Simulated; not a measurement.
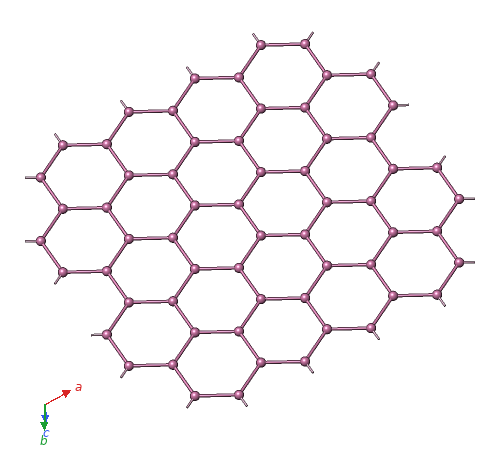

A cut-out of a periodic net derived from a crystal structure. Nodes are coloured by topological kind. One layer is drawn. Short stubs are edges that leave the cut-out.

Describe the net.

Answer. A uninodal 3-connected, two-periodic (layers) net. It is the hcb net, known from graphene.

Give point symbol and coordination sequence.

Answer. 6³, sequence 3, 6, 9, 12, 15.

The net was derived as follows. PaCoSi (space group P-6m2, No. 187). Coordinates: the end point of a relaxation at fixed volume with the program, DFT PBEsol, scalar-relativistic, plane waves, PAW; the starting structure was generated, so it need not be a known form of this composition. Bonds are taken as Co–Si below 2.7 Å; Pa is left out of the net, as the electropositive filling of the structure. Simplification: prune 0- and 1-connected atoms, fold 2-connected ones into links. Co and Si are 3-connected nodes.

Time and hardware: a run of the PBEsol fixed-volume relaxation behind this (3 atoms in its input) needed 22 s on 4 threads of Arm Neoverse V2. The host was shared with other jobs. The program was a development build.
